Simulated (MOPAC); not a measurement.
# A workflow on CH5BOSSi (SMILES BOC([SiH3])=S)

Aim: a structure relaxation (singlet CH5BOSSi, PM7), then a geometry optimisation (singlet CH5BOSSi, PM7), then a calculation of the kind “saddle” (singlet CH5BOSSi, PM7), then a transition-state search (singlet CH5BOSSi, PM7), then vibrational wavenumbers (singlet CH5BOSSi, PM7), then a reaction path (singlet CH5BOSSi, PM7) of CH5BOSSi. 

Program for the calculation: MOPAC 23.2.5.

5 further runs of the same task are left out: 1 that didn't finish, 4 set aside as unsound or not needed.

### 1 Starting point

The species is CH5BOSSi (10 atoms), meant as a singlet with charge 0. As SMILES, `BOC([SiH3])=S`. Geometry: relaxed at GFN2-xTB. This is one conformer, not always the lowest. The run starts from this shape.

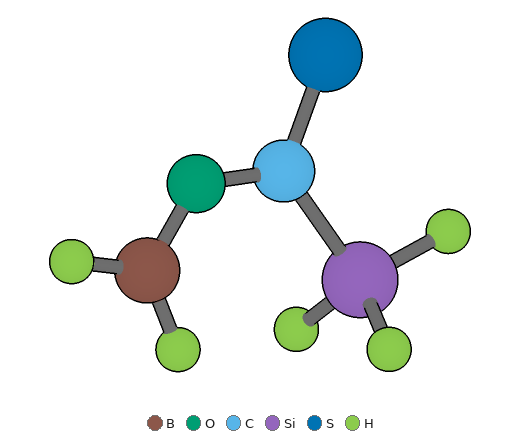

The structure, seen from a chosen angle (boron brown, oxygen teal, carbon blue, silicon purple, sulfur blue, hydrogen green).

### 2 A structure relaxation at PM7 (run 1)

The input, run.mop:

```
CYCLES=200 GNORM=0.2 PM7 AUX(PRECISION=6) T=10M THREADS=1
CH5BOSSi

B     -0.590920 +1     1.768310 +1     0.263860 +1
O     -0.737280 +1     0.968740 +1    -0.797440 +1
C     -0.298290 +1    -0.291430 +1    -0.945350 +1
Si     0.673490 +1    -1.249730 +1     0.396380 +1
S     -0.629500 +1    -1.022070 +1    -2.366550 +1
H     -0.024550 +1     1.424100 +1     1.237410 +1
H     -1.066760 +1     2.831360 +1     0.149250 +1
H      0.946990 +1    -2.552090 +1    -0.194870 +1
H     -0.179860 +1    -1.361450 +1     1.579160 +1
H      1.906680 +1    -0.515740 +1     0.678130 +1
```

Launch:

```
$ mopac run.mop
```

run.out:

```text
MOPAC v23.2.5
PM7 CALCULATION RESULTS
[...]
 *  GNORM      - EXIT WHEN GRADIENT NORM DROPS BELOW 0.200
[...]
           Empirical Formula: C H5 O B Si S  =    10 atoms
      MOLECULAR POINT GROUP   :   Cs
[...]
 CYCLE:     1 TIME:   0.008 TIME LEFT: 10.00M  GRAD.:    82.445 HEAT: -23.45954
[...]
 CYCLE:    24 TIME:   0.004 TIME LEFT: 10.00M  GRAD.:     0.159 HEAT: -27.49542
[...]
     SCF FIELD WAS ACHIEVED
[...]
          FINAL HEAT OF FORMATION =        -27.49542 KCAL/MOL =    -115.04085 KJ/MOL
          COSMO AREA              =        144.27 SQUARE ANGSTROMS
          COSMO VOLUME            =        139.06 CUBIC ANGSTROMS
          GRADIENT NORM           =          0.15926          =       0.05036 PER ATOM
          IONIZATION POTENTIAL    =          8.839040 EV
          HOMO LUMO ENERGIES (EV) =         -8.839 -1.398
          NO. OF FILLED LEVELS    =         14
          MOLECULAR WEIGHT        =        104.0054         POINT GROUP:  Cs
[...]
              NET ATOMIC CHARGES AND DIPOLE CONTRIBUTIONS
  ATOM NO.   TYPE          CHARGE      No. of ELECS.   s-Pop       p-Pop       d-Pop
    1          B           0.169187        2.8308     0.78874     2.04208
    2          O          -0.399976        6.4000     1.78708     4.61290
    3          C           0.112114        3.8879     1.20152     2.68637
    4         Si           0.052118        3.9479     0.90640     2.90855     0.13293
    5          S          -0.163183        6.1632     1.93212     4.12105     0.11002
    6          H           0.033296        0.9667     0.96670
    7          H           0.064804        0.9352     0.93520
    8          H           0.051976        0.9480     0.94802
    9          H           0.039794        0.9602     0.96021
   10          H           0.039870        0.9601     0.96013
 DIPOLE           X         Y         Z       TOTAL
 POINT-CHG.     1.685     0.083     3.922     4.269
 HYBRID        -0.614     0.305    -1.119     1.312
 SUM            1.070     0.389     2.803     3.026
[...]
 * JOB ENDED NORMALLY *
[...]
```

Run time: 0.1 s. Hardware: 1 thread of AMD EPYC 9R45 (Zen 5), shared host.

Step by step:

| step | energy from the first frame kept (eV) | largest force (eV/Å) |
| --- | --- | --- |
| 0 | 0.0000 | 2.5562 |
| 1 | -0.0374 | 2.2552 |
| 2 | -0.0891 | 1.3767 |
| 3 | -0.1386 | 0.5895 |
| 4 | -0.1488 | 0.5474 |
| 5 | -0.1566 | 0.4465 |
| 6 | -0.1658 | 0.2259 |
| 7 | -0.1691 | 0.1936 |
| 8 | -0.1697 | 0.3016 |
| 9 | -0.1718 | 0.0853 |
| 10 | -0.1730 | 0.0802 |
| 11 | -0.1742 | 0.1612 |
| 12 | -0.1748 | 0.0524 |
| 13 | -0.1749 | 0.0208 |
| 14 | -0.1749 | 0.0169 |
| 15 | -0.1750 | 0.0080 |
| 16 | -0.1750 | 0.0065 |
| 17 | -0.1750 | 0.0072 |
| 18 | -0.1750 | 0.0076 |
| 19 | -0.1750 | 0.0075 |
| 20 | -0.1750 | 0.0072 |
| 21 | -0.1750 | 0.0091 |
| 22 | -0.1750 | 0.0070 |
| 23 | -0.1750 | 0.0035 |

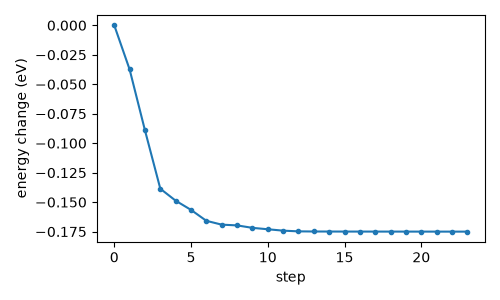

Energy along the run.

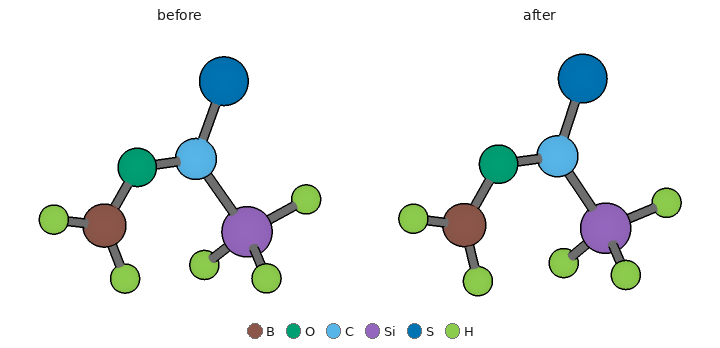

Before and after, at one scale.

After the run. Bond lengths: B1–O2 1.399 Å, O2–C3 1.346 Å, C3–Si4 1.857 Å, C3–S5 1.612 Å, B1–H6 1.173 Å, B1–H7 1.178 Å, Si4–H8 1.456 Å, Si4–H9 1.455 Å, Si4–H10 1.455 Å. Some angles: B1–O2–C3 127.3°, O2–C3–Si4 123.2°, O2–C3–S5 114.1°, Si4–C3–S5 122.7°, O2–B1–H6 130.6°, O2–B1–H7 114.4°, C3–Si4–H8 109.8°, C3–Si4–H9 109.6°, C3–Si4–H10 109.6°, H6–B1–H7 115.0°.

### 3 Base: a structure relaxation at PM7 (run 2)

The input, run.mop:

```
CHARGE=0 CYCLES=200 GNORM=0.2 PM7 THREADS=1 AUX(PRECISION=6)
job CH5BOSSi

B -0.590920 1 1.768310 1 0.263860 1
O -0.737280 1 0.968740 1 -0.797440 1
C -0.298290 1 -0.291430 1 -0.945350 1
Si 0.673490 1 -1.249730 1 0.396380 1
S -0.629500 1 -1.022070 1 -2.366550 1
H -0.024550 1 1.424100 1 1.237410 1
H -1.066760 1 2.831360 1 0.149250 1
H 0.946990 1 -2.552090 1 -0.194870 1
H -1.273687 1 0.022945 1 -0.688347 1
H 1.906680 1 -0.515740 1 0.678130 1
```

Launch:

```
$ mopac run.mop
```

run.out:

```text
MOPAC v23.2.5
PM7 CALCULATION RESULTS
[...]
 *  GNORM      - EXIT WHEN GRADIENT NORM DROPS BELOW 0.200
[...]
           Empirical Formula: C H5 O B Si S  =    10 atoms
      MOLECULAR POINT GROUP   :   C1
[...]
 CYCLE:     1 TIME:   0.031 TIME LEFT:  2.00D  GRAD.:   414.348 HEAT:  139.0248
[...]
 CYCLE:   113 TIME:   0.004 TIME LEFT:  2.00D  GRAD.:     0.180 HEAT: -18.46250
[...]
     SCF FIELD WAS ACHIEVED
[...]
          FINAL HEAT OF FORMATION =        -18.46250 KCAL/MOL =     -77.24711 KJ/MOL
          COSMO AREA              =        161.18 SQUARE ANGSTROMS
          COSMO VOLUME            =        153.31 CUBIC ANGSTROMS
          GRADIENT NORM           =          0.18034          =       0.05703 PER ATOM
          IONIZATION POTENTIAL    =          7.957668 EV
          HOMO LUMO ENERGIES (EV) =         -7.958 -1.386
          NO. OF FILLED LEVELS    =         14
          MOLECULAR WEIGHT        =        104.0054         POINT GROUP:  C1
[...]
              NET ATOMIC CHARGES AND DIPOLE CONTRIBUTIONS
  ATOM NO.   TYPE          CHARGE      No. of ELECS.   s-Pop       p-Pop       d-Pop
    1          B           0.162907        2.8371     0.78560     2.05150
    2          O          -0.581990        6.5820     1.75631     4.82568
    3          C          -0.113427        4.1134     1.21190     2.90153
    4         Si          -0.061300        4.0613     0.84233     3.10370     0.11527
    5          S           0.112612        5.8874     1.90296     3.82903     0.15540
    6          H           0.056203        0.9438     0.94380
    7          H           0.023932        0.9761     0.97607
    8          H           0.030982        0.9690     0.96902
    9          H           0.340549        0.6595     0.65945
   10          H           0.029533        0.9705     0.97047
 DIPOLE           X         Y         Z       TOTAL
 POINT-CHG.    -0.750     1.470    -0.314     1.680
 HYBRID        -0.787    -0.289    -0.755     1.128
 SUM           -1.537     1.181    -1.069     2.213
[...]
 * JOB ENDED NORMALLY *
[...]
```

Run time: 0.44 s. Hardware: 1 thread of AMD EPYC 9R45 (Zen 5), shared host.

Steps, from the record of the run:

| step | energy from the first frame kept (eV) | largest force (eV/Å) |
| --- | --- | --- |
| 0 | 0.0000 | 10.5223 |
| 5 | -3.2240 | 2.1105 |
| 10 | -4.8116 | 2.8319 |
| 15 | -6.1339 | 3.3802 |
| 20 | -6.6464 | 0.6545 |
| 25 | -6.7875 | 0.2544 |
| 30 | -6.8048 | 0.1248 |
| 35 | -6.8157 | 0.0491 |
| 40 | -6.8164 | 0.0139 |
| 45 | -6.8165 | 0.0106 |
| 50 | -6.8174 | 0.0267 |
| 55 | -6.8198 | 0.0405 |
| 60 | -6.8207 | 0.0102 |
| 65 | -6.8222 | 0.0488 |
| 70 | -6.8237 | 0.0610 |
| 75 | -6.8252 | 0.0793 |
| 80 | -6.8269 | 0.0598 |
| 85 | -6.8284 | 0.0586 |
| 90 | -6.8287 | 0.0067 |
| 95 | -6.8287 | 0.0068 |
| 100 | -6.8288 | 0.0075 |
| 105 | -6.8291 | 0.0078 |
| 110 | -6.8292 | 0.0138 |
| 112 | -6.8293 | 0.0045 |

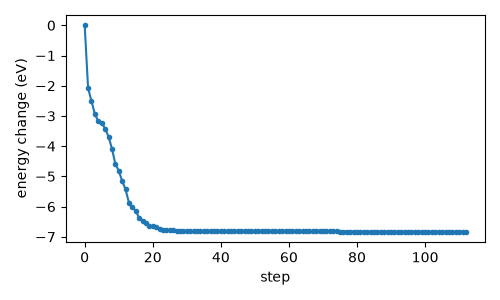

Energy along the run.

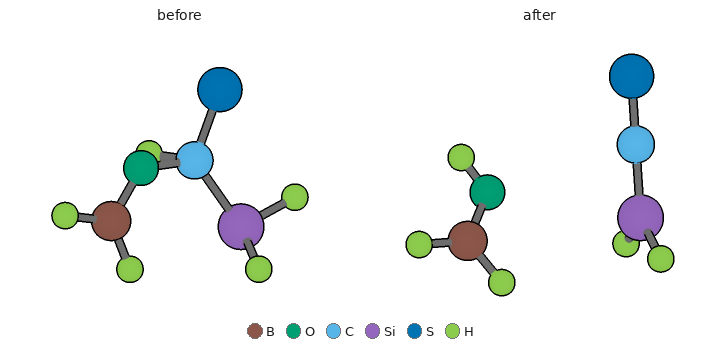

Before and after, at one scale.

After the run. Bond lengths: B1–O2 1.381 Å, C3–Si4 1.608 Å, C3–S5 1.496 Å, B1–H6 1.176 Å, B1–H7 1.175 Å, Si4–H8 1.440 Å, O2–H9 0.956 Å, Si4–H10 1.440 Å. Angles: Si4–C3–S5 179.8°, B1–O2–H9 120.7°, O2–B1–H6 117.9°, O2–B1–H7 125.7°, C3–Si4–H8 120.8°, C3–Si4–H10 120.7°, H6–B1–H7 116.4°, H8–Si4–H10 118.6°.

### 4 A calculation of the kind “saddle” at PM7 (run 3)

The input, ch5bossi.mop:

```
PM7 XYZ SADDLE THREADS=1 AUX(PRECISION=6)
CH5BOSSi, PM7

B     -0.577110     1.762281     0.296365
O     -0.731189     0.927161    -0.815425
C     -0.285254    -0.334847    -0.954320
Si     0.655051    -1.233488     0.370400
S     -0.636644    -1.003934    -2.377786
H     -0.047621     1.573141     1.325960
H     -1.059081     2.830016     0.174217
H      0.984616    -2.577283    -0.083771
H     -0.162377    -1.331411     1.569720
H      1.890096    -0.521020     0.659635

B     -0.784160     2.400079     0.655704
O     -1.329138     1.345565    -0.050271
C      0.228259    -1.398246    -1.429082
Si     0.860106    -1.373569     0.049441
S     -0.357059    -1.425705    -2.805239
H      0.237720     2.221055     1.209189
H     -1.252451     3.472915     0.756889
H      0.207549    -2.048731     1.140549
H     -2.158694     1.445052    -0.514004
H      2.106156    -0.699072     0.304258
```

Launch:

```
$ mopac ch5bossi.mop
```

ch5bossi.out:

```text
MOPAC v23.2.5
PM7 CALCULATION RESULTS
[...]
           Empirical Formula: C H5 O B Si S  =    10 atoms
      MOLECULAR POINT GROUP   :   Cs
[...]
 GRADIENT NORM       0.167837
[...]
 GRADIENT NORM       2.400762
[...]
 GRADIENT NORM      14.849612
[...]
     SCF FIELD WAS ACHIEVED
[...]
          FINAL HEAT OF FORMATION =         18.85794 KCAL/MOL =      78.90162 KJ/MOL
          COSMO AREA              =        144.72 SQUARE ANGSTROMS
          COSMO VOLUME            =        139.97 CUBIC ANGSTROMS
          GRADIENT NORM           =          6.83215          =       2.16052 PER ATOM
          IONIZATION POTENTIAL    =          8.486608 EV
          HOMO LUMO ENERGIES (EV) =         -8.487 -1.560
          NO. OF FILLED LEVELS    =         14
          MOLECULAR WEIGHT        =        104.0054         POINT GROUP:  C1
[...]
              NET ATOMIC CHARGES AND DIPOLE CONTRIBUTIONS
  ATOM NO.   TYPE          CHARGE      No. of ELECS.   s-Pop       p-Pop       d-Pop
    1          B           0.114552        2.8854     0.79513     2.09031
    2          O          -0.469709        6.4697     1.84717     4.62254
    3          C           0.160380        3.8396     1.25672     2.58290
    4         Si          -0.213929        4.2139     0.81459     3.25872     0.14062
    5          S          -0.052847        6.0528     1.92007     3.99749     0.13528
    6          H           0.045377        0.9546     0.95462
    7          H           0.040471        0.9595     0.95953
    8          H           0.020894        0.9791     0.97911
    9          H           0.338214        0.6618     0.66179
   10          H           0.016597        0.9834     0.98340
 DIPOLE           X         Y         Z       TOTAL
 POINT-CHG.    -0.831     1.557     1.077     2.067
 HYBRID        -0.009     0.068    -1.077     1.080
 SUM           -0.839     1.625    -0.001     1.829
[...]
 * JOB ENDED NORMALLY *
[...]
```

Run time: 5.1 s. Hardware: 1 thread of AMD EPYC 9R45 (Zen 5), shared host.

### 5 Base: a saddle-point search at PM7 (run 4)

The input, job.mop:

```
PM7 GNORM=0.1 TS CYCLES=150 AUX(PRECISION=9) THREADS=1
CH5BOSSi ts

B     -0.681425 1     2.259542 1    -0.144407 1
O     -0.771637 1     0.844109 1    -0.126516 1
C     -0.002625 1    -0.211463 1    -1.034301 1
Si     0.176303 1    -1.103519 1     0.483209 1
S      0.135654 1     0.051088 1    -2.550023 1
H     -0.007306 1     2.838435 1    -0.903501 1
H     -1.234466 1     2.910352 1     0.658913 1
H     -0.379690 1    -2.421816 1     0.615964 1
H     -1.107700 1     0.231455 1     0.871393 1
H      1.253205 1    -0.721493 1     1.355572 1
```

Launch:

```
$ mopac job.mop
```

job.out:

```text
MOPAC v23.2.5
PM7 CALCULATION RESULTS
[...]
 *  GNORM      - EXIT WHEN GRADIENT NORM DROPS BELOW 0.100
[...]
           Empirical Formula: C H5 O B Si S  =    10 atoms
      MOLECULAR POINT GROUP   :   C1
[...]
 CYCLE:     1 TIME:   0.070 TIME LEFT:  2.00D  GRAD.:    14.611 HEAT:  18.87102
[...]
 CYCLE:    31 TIME:   0.000 TIME LEFT:  2.00D  GRAD.:     0.072 HEAT:  16.62476
[...]
     SCF FIELD WAS ACHIEVED
[...]
          FINAL HEAT OF FORMATION =         16.62476 KCAL/MOL =      69.55801 KJ/MOL
          COSMO AREA              =        140.71 SQUARE ANGSTROMS
          COSMO VOLUME            =        137.05 CUBIC ANGSTROMS
          GRADIENT NORM           =          0.07153          =       0.02262 PER ATOM
          IONIZATION POTENTIAL    =          8.331870 EV
          HOMO LUMO ENERGIES (EV) =         -8.332 -1.585
          NO. OF FILLED LEVELS    =         14
          MOLECULAR WEIGHT        =        104.0054         POINT GROUP:  Cs
[...]
              NET ATOMIC CHARGES AND DIPOLE CONTRIBUTIONS
  ATOM NO.   TYPE          CHARGE      No. of ELECS.   s-Pop       p-Pop       d-Pop
    1          B           0.132328        2.8677     0.80096     2.06671
    2          O          -0.469644        6.4696     1.83447     4.63517
    3          C           0.172529        3.8275     1.25840     2.56907
    4         Si          -0.252319        4.2523     0.80599     3.31497     0.13136
    5          S          -0.055281        6.0553     1.91975     3.99861     0.13692
    6          H           0.053060        0.9469     0.94694
    7          H           0.038744        0.9613     0.96126
    8          H           0.012906        0.9871     0.98709
    9          H           0.354773        0.6452     0.64523
   10          H           0.012904        0.9871     0.98710
 DIPOLE           X         Y         Z       TOTAL
 POINT-CHG.    -1.017     2.542     0.795     2.851
 HYBRID         0.151     0.067    -0.874     0.890
 SUM           -0.866     2.609    -0.080     2.750
[...]
 * JOB ENDED NORMALLY *
[...]
```

Run time: 0.24 s. Hardware: 1 thread of AMD EPYC 9R45 (Zen 5), shared host.

The path in brief:

| step | energy from the first frame kept (eV) | largest force (eV/Å) |
| --- | --- | --- |
| 0 | 0.0000 | 0.3869 |
| 2 | -0.0334 | 0.1330 |
| 4 | -0.0707 | 0.2603 |
| 6 | -0.0771 | 0.4853 |
| 8 | -0.0858 | 0.6762 |
| 10 | -0.0927 | 0.3362 |
| 12 | -0.0958 | 0.2329 |
| 14 | -0.0972 | 0.0360 |
| 16 | -0.0973 | 0.0282 |
| 18 | -0.0973 | 0.0344 |
| 20 | -0.0973 | 0.0373 |
| 22 | -0.0973 | 0.0463 |
| 24 | -0.0974 | 0.0205 |
| 26 | -0.0974 | 0.0079 |
| 28 | -0.0970 | 0.0386 |
| 30 | -0.0974 | 0.0016 |

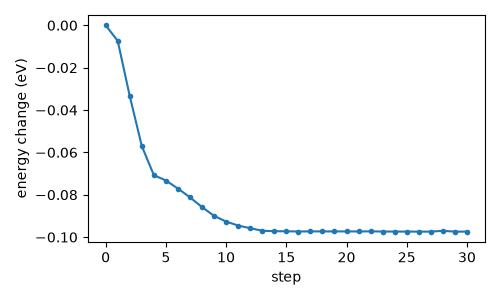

Energy along the run.

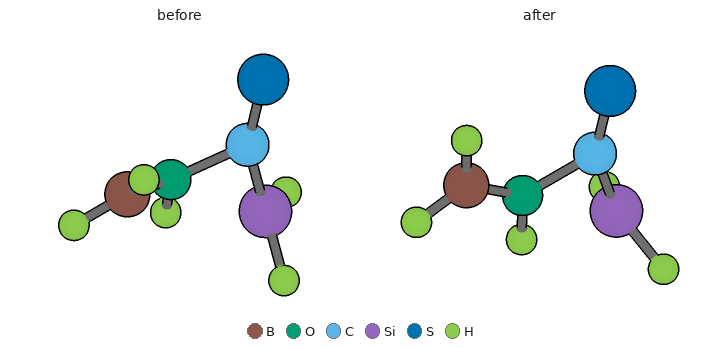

Before and after, at one scale.

After the run. Bond lengths: B1–O2 1.425 Å, O2–C3 1.590 Å, C3–Si4 1.764 Å, C3–S5 1.544 Å, B1–H6 1.172 Å, B1–H7 1.172 Å, Si4–H8 1.438 Å, O2–H9 1.152 Å, Si4–H10 1.438 Å. Some angles: B1–O2–C3 130.4°, O2–C3–Si4 88.8°, O2–C3–S5 118.0°, Si4–C3–S5 153.2°, B1–O2–H9 122.5°, C3–O2–H9 107.1°, O2–B1–H6 123.2°, O2–B1–H7 120.3°, C3–Si4–H8 118.5°, C3–Si4–H10 118.5°.

### 6 Base: vibrational wavenumbers at PM7 (run 5)

The input, ch5bossi.mop:

```
FORCE THERMO PM7 AUX(PRECISION=6) THREADS=1


B     -0.913006 1     2.288003 1    -0.305242 1
O     -0.520976 1     0.950689 1    -0.006507 1
C      0.052438 1    -0.191363 1    -0.952035 1
Si     0.136107 1    -1.258499 1     0.449998 1
S      0.238397 1     0.132992 1    -2.450014 1
H     -0.855000 1     2.747832 1    -1.382144 1
H     -1.317863 1     2.988480 1     0.543205 1
H     -0.920981 1    -2.212773 1     0.648642 1
H     -0.582982 1     0.510701 1     1.056449 1
H      1.403238 1    -1.428365 1     1.108054 1
```

Launch:

```
$ mopac ch5bossi.mop
```

ch5bossi.out:

```text
MOPAC v23.2.5
PM7 CALCULATION RESULTS
[...]
           Empirical Formula: C H5 O B Si S  =    10 atoms
      MOLECULAR POINT GROUP   :   Cs
[...]
 DIPOLE           X         Y         Z       TOTAL
 POINT-CHG.    -2.498    -1.373    -0.001     2.851
 HYBRID        -0.205     0.866    -0.000     0.890
 SUM           -2.703    -0.507    -0.001     2.750
          GRADIENT NORM =   0.09047
[...]
         ENERGY IS NOT MEANINGFULL. ZERO POINT ENERGY PRINTED
[...]
 FREQUENCY          -730.52         O  2 -- Si 4         +22.4% (-29.0%)     46.6%
[...]
 FREQUENCY            97.44         B  1 -- O  2         +26.4% (269.6%)      0.0%
[...]
 FREQUENCY          2345.72         Si 4 -- H  8         +49.8% ( 70.4%)     98.2%
[...]
 FREQUENCY          2366.97         Si 4 -- H  8         +49.6% ( 71.0%)     98.8%
[...]
 FREQUENCY          2640.18         B  1 -- H  6         +54.2% ( 73.5%)     95.6%
[...]
 FREQUENCY          2674.67         B  1 -- H  7         +53.7% ( 75.0%)     97.8%
[...]
   TEMP. (K)   PARTITION FUNCTION   H.O.F.    ENTHALPY  HEAT CAPACITY ENTROPY
                                   KCAL/MOL   CAL/MOLE    CAL/K/MOL  CAL/K/MOL
 298.00  VIB.     0.3184D+02                  2998.3658    21.1359    16.9385
         ROT.     0.2130D+06                   888.2803     2.9808    27.3621
         INT.     0.6782D+07                  3886.6461    24.1167    44.3006
         TRA.     0.1025D+28                  1480.4672     4.9680    39.8328
         TOT.                       16.625    5367.1133    29.0847    84.1334
 200.00  VIB.     0.6341D+01                  1243.0199    14.3725     9.8856
         ROT.     0.1171D+06                   596.1613     2.9808    26.1734
[...]
           FORCE CONSTANT IN CARTESIAN COORDINATES (Millidynes/A)
    ATOM   CHEMICAL       X               Y               Z
   NUMBER   SYMBOL  FORCE CONSTANT  FORCE CONSTANT  FORCE CONSTANT
      1       B        6.805639        6.139527        0.960338
      2       O        5.502354        2.840558        0.544247
      3       C        2.628541        5.865652        1.074064
      4      Si        3.362268        1.901888        5.060968
      5       S        1.150008        5.648737        0.141154
      6       H        1.485688        2.783975        0.142333
      7       H        1.323760        2.932889        0.149642
      8       H        0.792856        0.289309        2.442154
      9       H        0.072472        2.382881        0.180794
     10       H        0.790016        0.286996        2.447308
[...]
 * JOB ENDED NORMALLY *
[...]
```

Run time: 0.22 s. Hardware: 1 thread of AMD EPYC 9R45 (Zen 5), shared host.

### 7 Base: a reaction path at PM7 (path step 0.2 angstrom) (run 6)

The input, run.mop:

```
PM7 X-PRIORITY=0.2 IRC=1* CYCLES=60 THREADS=1 AUX(PRECISION=6)
CH5BOSSi irc

B -0.913006 1 2.288003 1 -0.305242 1
O -0.520976 1 0.950689 1 -0.006507 1
C 0.052438 1 -0.191363 1 -0.952035 1
Si 0.136107 1 -1.258499 1 0.449998 1
S 0.238397 1 0.132992 1 -2.450014 1
H -0.855000 1 2.747832 1 -1.382144 1
H -1.317863 1 2.988480 1 0.543205 1
H -0.920981 1 -2.212773 1 0.648642 1
H -0.582982 1 0.510701 1 1.056449 1
H 1.403238 1 -1.428365 1 1.108054 1
```

Launch:

```
$ mopac run.mop
```

run.out:

```text
MOPAC v23.2.5
PM7 CALCULATION RESULTS
[...]
          CARTESIAN COORDINATES
    NO.       ATOM           X           Y           Z
     1         B         -0.9130      2.2880     -0.3052
     2         O         -0.5210      0.9507     -0.0065
     3         C          0.0524     -0.1914     -0.9520
     4        Si          0.1361     -1.2585      0.4500
     5         S          0.2384      0.1330     -2.4500
     6         H         -0.8550      2.7478     -1.3821
     7         H         -1.3179      2.9885      0.5432
     8         H         -0.9210     -2.2128      0.6486
     9         H         -0.5830      0.5107      1.0564
    10         H          1.4032     -1.4284      1.1081
           Empirical Formula: C H5 O B Si S  =    10 atoms
      MOLECULAR POINT GROUP   :   Cs
[...]
 DIPOLE           X         Y         Z       TOTAL
 POINT-CHG.    -2.499    -1.374    -0.001     2.852
 HYBRID        -0.204     0.866    -0.000     0.890
 SUM           -2.704    -0.507    -0.001     2.751
          GRADIENT NORM =   0.11761
[...]
     POINT   POTENTIAL  +  ENERGY LOST   =   TOTAL      ERROR    REF%   MOVEMENT
       1      16.62476      0.00000         16.62476   0.00000     1   %  0.0000
[...]
     POINT   POTENTIAL  +  ENERGY LOST   =   TOTAL      ERROR    REF%   MOVEMENT
       1      16.62477      0.00000         16.62477   0.00000     1   %  0.0000
[...]
 * JOB ENDED NORMALLY *
[...]
```

Wall time 6.9 s (1 thread of AMD EPYC 9R45 (Zen 5), shared host).

Steps, from the record of the run:

| step | energy from the first frame kept (eV) |
| --- | --- |
| 0 | 0.0000 |
| 3 | 0.0111 |
| 6 | 0.0381 |
| 9 | 0.0820 |
| 12 | 0.1391 |
| 15 | 0.2209 |
| 18 | 0.4321 |
| 21 | 0.8678 |
| 24 | 1.5610 |
| 27 | 2.0616 |
| 30 | 2.0258 |
| 33 | 1.7521 |
| 36 | 1.3899 |
| 39 | 1.1101 |
| 42 | 0.9230 |
| 45 | 0.8080 |
| 48 | 0.7290 |
| 51 | 0.6724 |
| 54 | 0.6323 |
| 57 | 0.6054 |
| 60 | 0.5885 |
| 63 | 0.5789 |
| 66 | 0.5739 |

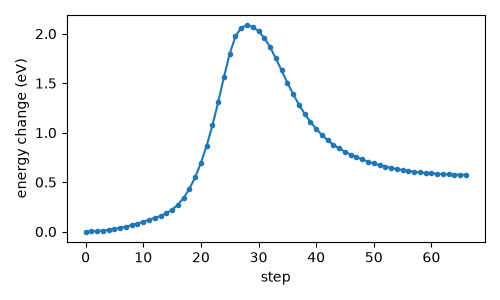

Energy along the run.

### 8 What came out

| quantity | value |
| --- | --- |
| run 1, PM7: dipole moment | 3.03 D |
| run 1, PM7: HOMO energy | -8.84 eV |
| run 1, PM7: LUMO energy | -1.40 eV |
| run 1, PM7: HOMO–LUMO gap | 7.44 eV |
| run 1, PM7: heat of formation | -27.5 kcal/mol |
| base, run 2: dipole moment | 2.21 D |
| base, run 2: HOMO energy | -7.96 eV |
| base, run 2: LUMO energy | -1.39 eV |
| base, run 2: HOMO–LUMO gap | 6.57 eV |
| base, run 2: heat of formation | -18.5 kcal/mol |
| run 3, PM7: dipole moment | 1.83 D |
| run 3, PM7: HOMO energy | -8.49 eV |
| run 3, PM7: LUMO energy | -1.56 eV |
| run 3, PM7: HOMO–LUMO gap | 6.93 eV |
| run 3, PM7: heat of formation | 18.9 kcal/mol |
| base, run 4: dipole moment | 2.75 D |
| base, run 4: HOMO energy | -8.33 eV |
| base, run 4: LUMO energy | -1.58 eV |
| base, run 4: HOMO–LUMO gap | 6.75 eV |
| base, run 4: heat of formation | 16.6 kcal/mol |
| base, run 5: heat of formation | 16.6 kcal/mol |
| base, run 5: lowest harmonic wavenumber | 731i cm⁻¹ (imaginary) |
| base, run 5: highest harmonic wavenumber | 2675 cm⁻¹ |
| base, run 6: heat of formation | 16.6 kcal/mol |

The optimisation (run 1, PM7) took 23 steps and changed the energy by -0.175 eV. The optimisation (base, run 2) took 112 steps and changed the energy by -6.829 eV. Bonds broke or formed on the way. 1 mode is imaginary (lowest 731i cm⁻¹): a first-order saddle point.
